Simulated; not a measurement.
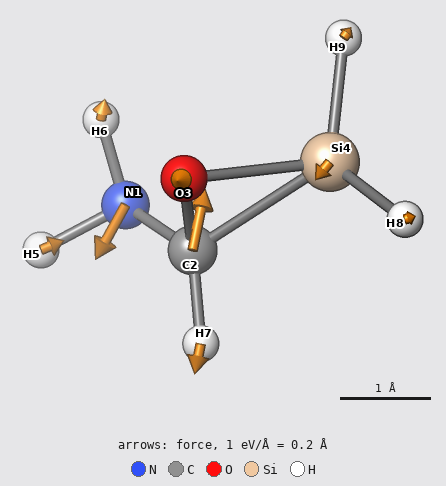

Starting geometry of CH5NOSi (coarse preliminary run) with the computed forces as orange arrows. The picture is a ball-and-stick view, seen at a tilt.

The start comes from a force field.

All numbers below come from RKS PBE-D4/def2-SVP. Set-up: force threshold 0.03 eV/Å; at most 200 steps.

Is this structure relaxed? If not, where do the atoms go?

It isn't relaxed: the largest force vector, on C2, is 3.71 eV/Å. The final displacements have little in common with the starting forces (cosine between the two patterns 0.23). The atom that moves furthest after the best rigid fit is H6 (0.38 Å). Largest moves by element: H 0.38 Å, O 0.23 Å, Si 0.21 Å, N 0.10 Å, C 0.04 Å. Some distances before and after: C2–O3 1.398 → 1.523 Å, C2–Si4 1.926 → 1.845 Å, C2–H7 1.061 → 1.108 Å, N1–H5 1.075 → 1.028 Å. Among the angles between lasting bonds that change: O3–Si4–H8 105.7° → 118.1°, H8–Si4–H9 123.7° → 112.5°, O3–Si4–H9 106.9° → 116.9°. Among other motions, torsion angles change about N1–C2 by about 25°. The energy falls by 0.510 eV in 7 accepted moves (8 points after the start). The largest force component goes from 3 to 0.018 eV/Å. The line search rejected the trial step at point 6 of the run, counted from 0.

Cost: the run behind this (9 atoms in its input) took 15 s (wall time) on 2 threads of Arm Neoverse V1. Command: `dft run in.yaml --threads 2 --pin off --events-out ev --progress --plain --max-ram 4352MiB`. The host was shared with other jobs. The program was a development build.
